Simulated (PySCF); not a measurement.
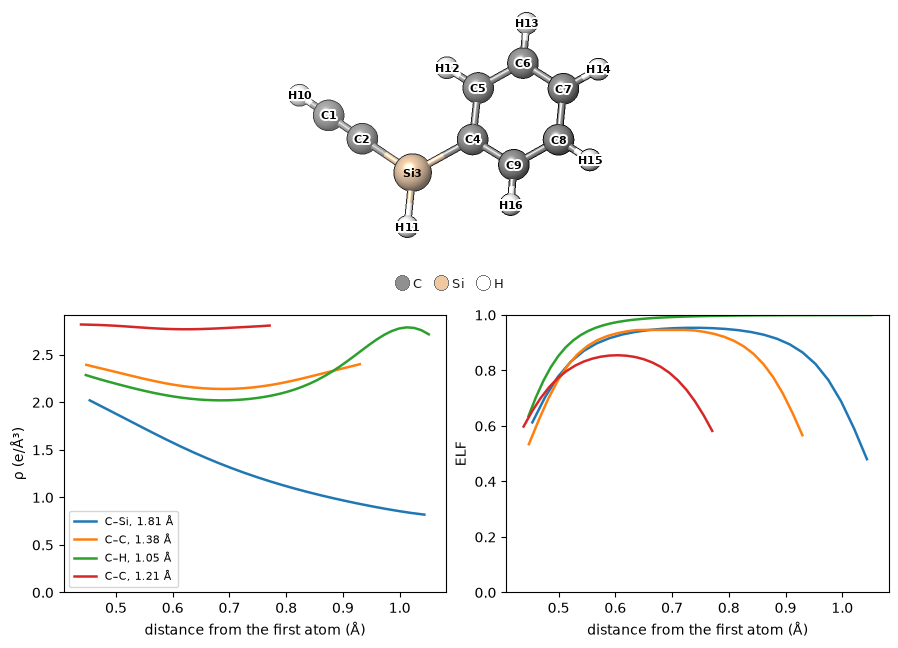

C8H7Si (SMILES C#C[SiH]c1ccccc1) (doublet). Total electron density and ELF along straight lines between neighbouring atoms. The curves leave out the atomic cores. The structure is drawn too.

Geometry: GFN2-xTB.

Level of theory: UKS B3LYP, pcH-1 on C H Si, non-relativistic, mean-field spin-orbit, GIAO in PySCF 2.14.0, density-fitted response routines.

```xyz
16

C     3.9812   -1.1902    0.3632
C     3.1341   -0.4821   -0.1295
Si    1.8559    0.6067   -0.8179
C     0.1063    0.3433   -0.3127
C    -0.2287   -0.6008    0.6707
C    -1.5370   -0.7823    1.0611
C    -2.5524   -0.0288    0.4866
C    -2.2397    0.9120   -0.4848
C    -0.9324    1.0978   -0.8793
H     4.7170   -1.8142    0.7809
H     2.2132    1.4916   -1.9088
H     0.5570   -1.1916    1.1205
H    -1.7755   -1.5148    1.8194
H    -3.5776   -0.1738    0.7930
H    -3.0260    1.5019   -0.9351
H    -0.7029    1.8342   -1.6387
```

**What can be read from the curves?**

C–Si (1.81 Å): the density is about 0.96 e/Å³ at the midpoint; the ELF peaks at about 0.95 between the atoms (a covalent bond).
C–C (1.38 Å): ρ is about 2.1 e/Å³ halfway; the ELF peaks at about 0.95 between the atoms, as expected for a covalent bond.
C–H (1.05 Å): ρ is about 2.2 e/Å³ halfway; the ELF climbs to about 1 towards the hydrogen, as it does in any bond to H: a covalent bond by its length.
C–C (1.21 Å): ρ at the midpoint is about 2.8 e/Å³; the ELF peaks at about 0.85 between the atoms: a short, multiple covalent bond.

The PySCF run behind this (16 atoms in its input) needed 1.9 min of wall time on one thread of Arm Neoverse V1, with a peak memory of 1 GiB. The host was shared with other jobs.
